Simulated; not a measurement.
```sh
dft run in.yaml --threads 2 --pin off --events-out ev --progress --plain --max-ram 4352MiB
```

```yaml
crystal:
  periodic: [false, false, false]
  atoms:
    - {symbol: F, position_ang: [0.048637, -1.970950, -0.000826]}
    - {symbol: C, position_ang: [-0.459379, -0.816107, -0.146796]}
    - {symbol: Al, position_ang: [0.652172, 0.930235, 0.206352]}
    - {symbol: Cl, position_ang: [-2.028765, -0.827421, -0.625717]}
    - {symbol: H, position_ang: [1.324755, 1.355319, -1.136899]}
    - {symbol: H, position_ang: [0.462569, 1.328915, 1.703876]}
basis:
  gaussian: {orbitals: def2-TZVPP}
total_charge: 1
hamiltonian: {xc: {name: wB97M-V}}
```

What structure does this define?

Formula CH2AlClF(+). As SMILES it reads `F[C+]([AlH2])Cl`. Among its groups: C–F bond, C–Cl bond. The point group is Cs. Coordination: 1 C trigonal planar; 1 Al trigonal planar.

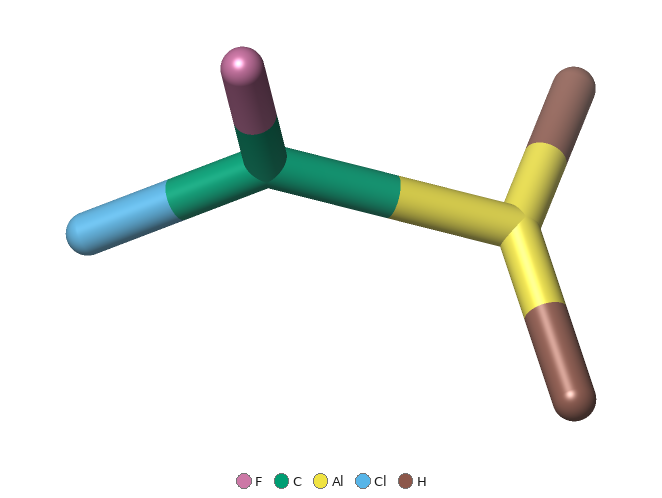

Timing: the wB97M-V/def2-TZVPP run behind this (6 atoms in its input) took 4.7 s (wall time) on 2 threads of Intel Xeon Platinum 8488C. The host was shared with other jobs. The program was a development build.
